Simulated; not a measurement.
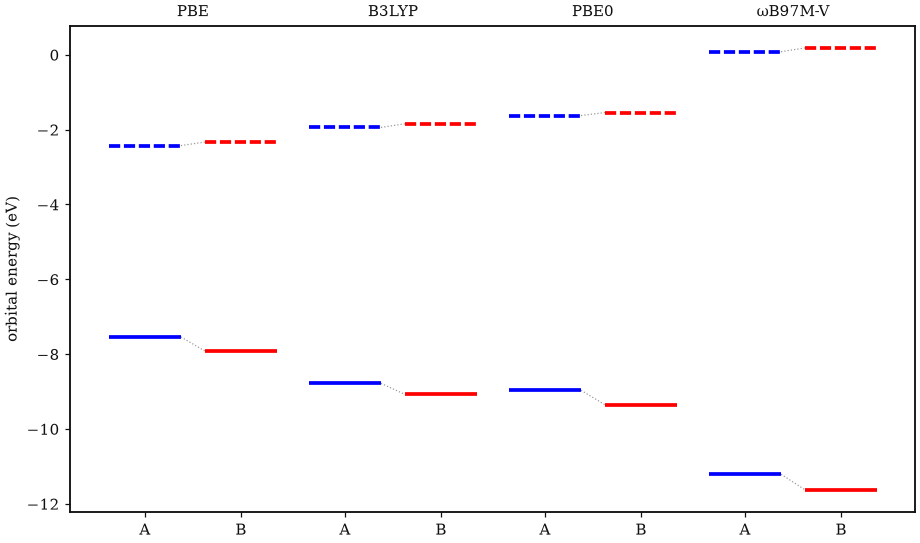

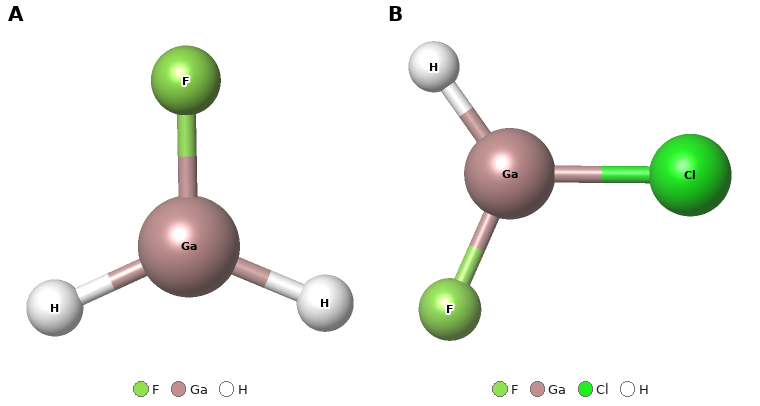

One change: A, GaH₂F (SMILES [F][GaH2]), becomes B, GaHClF (SMILES [F][GaH][Cl]). H on Ga is replaced by Cl. HOMO (solid) and LUMO (dashed) computed in def2-TZVPP at PBE0-D4/def2-TZVP geometries, both minima by their frequencies, gas phase. Empty levels above zero depend strongly on the basis.

**What does the change do to HOMO and LUMO?**

PBE: the HOMO falls by 0.38 eV, the LUMO rises by 0.09 eV, and the separation goes from 5.12 to 5.59 eV. B3LYP: the HOMO falls by 0.30 eV, the LUMO rises by 0.10 eV, and the separation goes from 6.84 to 7.23 eV. PBE0: the HOMO falls by 0.39 eV, the LUMO rises by 0.08 eV, and the separation goes from 7.34 to 7.81 eV. ωB97M-V: the HOMO falls by 0.42 eV, the LUMO rises by 0.10 eV, and the separation goes from 11.29 to 11.81 eV.

**Do the functionals agree on the effect?**

They agree on the direction for both levels; the HOMO shift lies between −0.42 and −0.30 eV and the LUMO shift between 0.08 and 0.10 eV, while the separations themselves differ by up to 6.2 eV between functionals.
